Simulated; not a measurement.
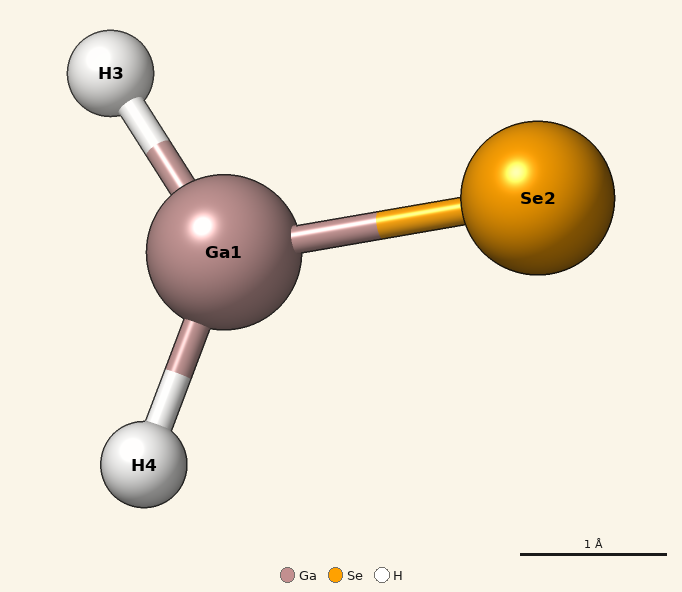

Atoms carry their numbers in the input. The species is neutral and a spin doublet. Computed geometry: PBE0-D4/def2-TZVP optimisation. No frequency run is at hand to confirm it as a minimum.

Give the bond lengths.

```tsv
bond	length (Å)
Ga1–Se2	2.301
Ga1–H3	1.561
Ga1–H4	1.561
```

Time and hardware: the PBE0-D4/def2-TZVP run behind this (4 atoms in its input) took 17 s of wall time on 2 threads of Arm Neoverse V1. The host was shared with other jobs. The program was a development build.
